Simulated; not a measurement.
# FH₃HfO₃ (SMILES [OH][Hf]([OH])([OH])[F]): what the fields show

| atom | x (Å) | y (Å) | z (Å) |
| --- | --- | --- | --- |
| O | -1.0974 | 1.3329 | 0.6377 |
| Hf | 0.0775 | 0.1534 | -0.3251 |
| O | 1.7243 | -0.0920 | 0.6375 |
| O | -0.7777 | -1.5399 | -0.6419 |
| F | 0.4826 | 0.9557 | -2.0254 |
| H | -1.4356 | 1.9264 | 1.2991 |
| H | 2.4575 | -0.5061 | 1.0791 |
| H | -1.4311 | -2.2304 | -0.6609 |

Geometry: PBE0-D4/def2-TZVP; core potentials replace the inner electrons of Hf.

Computed with RKS PBE0-D4/def2-TZVPP.

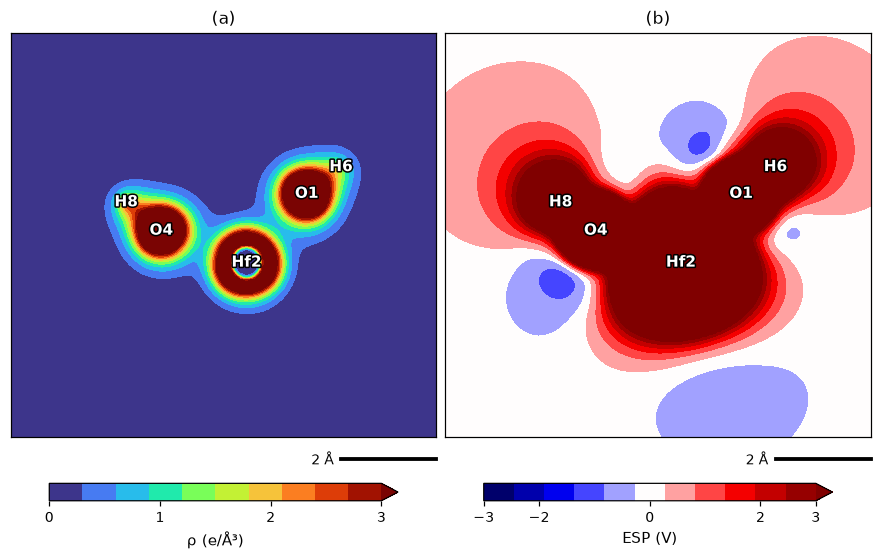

Figure 1. (a) electron density; (b) electrostatic potential on the plane of atoms O1, Hf2 and O4.

### Read the bonding off the picture.

- The plane passes through O, Hf and H nuclei.
- Hf–O (1.92 Å): the density is about 0.88 e/Å³ at the midpoint.
- O–H (0.95 Å): the density is about 3.9 e/Å³ at the midpoint.
- In this plane, outside the dense part of the molecule, the potential is most negative (−1.1 V) near O1 and O4.

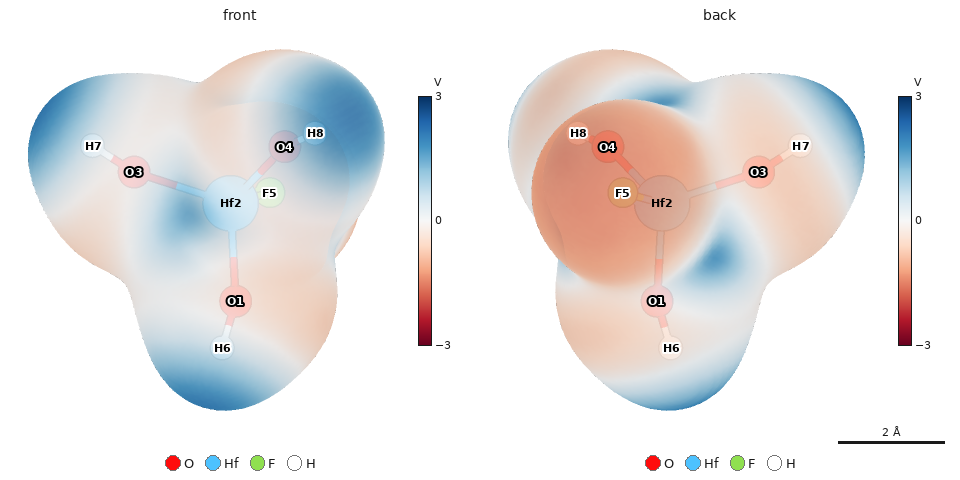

Figure 2. The molecular electrostatic potential painted on the density surface at 0.001 e/bohr³, seen from the front and from behind; the colour scale runs from red (negative) to blue (positive).

### Which sites attract a positive test charge, and which a negative one?

A positive charge is drawn to the negative regions and a negative charge to the positive ones. The most negative region (about −1.4 V) lies over F5, the most positive (about +2.1 V) over H6, H7 and H8.

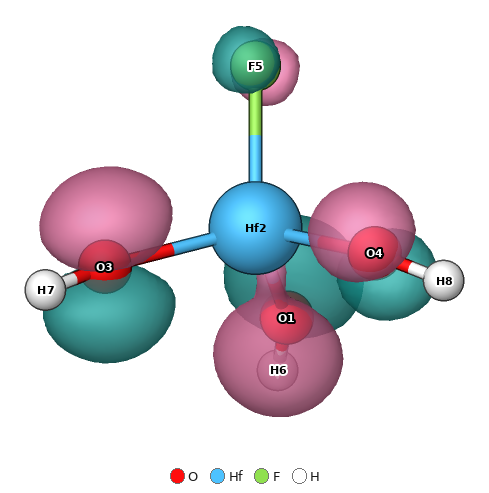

Figure 3. The HOMO−1 at ±0.15 Å⁻³ᐟ² (teal and pink are the two phases), seen from one side.

### What is the character of this orbital?

Its weight (Hirshfeld) is mainly on O1 (about 25 %), O3 (about 25 %), O4 (about 25 %) and Hf2 (about 10 %); largely a combination of lone pairs on O1, O3 and O4. Its energy is −9.24 eV.

Cost: the PBE0-D4/def2-TZVPP single point behind this (8 atoms in its input) took 1.9 s (wall time) on 4 threads of Arm Neoverse V2. Command: `dft run in.yaml --threads 4 --pin off --events-out ev --progress --plain --max-ram 10444MiB`. The host was shared with other jobs. The program was a development build.
